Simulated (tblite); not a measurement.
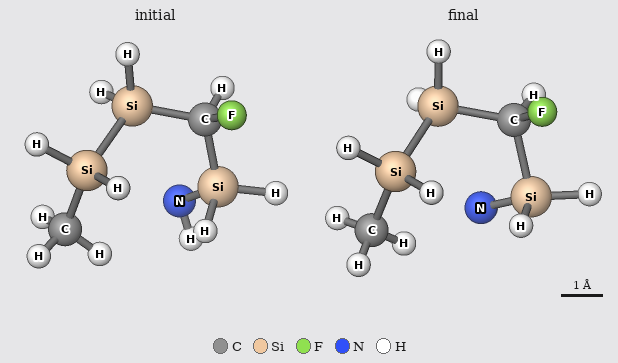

The structure of C2H11FNSi3 (multiplicity 2) before (left) and after (right) a relaxation, at one scale.

A ball-and-stick model, seen at a tilt.

The calculation used tblite, GFN2-xTB geometry optimisation, gas phase. 

### What changed between the two?

An H atom moves most after the best rigid fit: 0.84 Å. Largest moves by element: H 0.84 Å, N 0.58 Å, Si 0.30 Å, F 0.12 Å, C 0.10 Å. Among the contacts that change: C–Si 1.832 → 2.010 Å, N–Si 1.763 → 1.652 Å, C–Si 1.841 → 1.912 Å, C–Si 1.833 → 1.897 Å. Among the angles between lasting bonds that change: N–Si–H 107.1° → 127.7°, Si–N–H 106.6° → 123.8°, C–Si–N 114.0° → 100.0°. Among other motions, groups turn about N–Si by about 75°. After 108 geometry steps the energy has fallen by 75.3 kJ/mol. The run took 0.94 s on 1 thread of Arm Neoverse V2 (shared host).
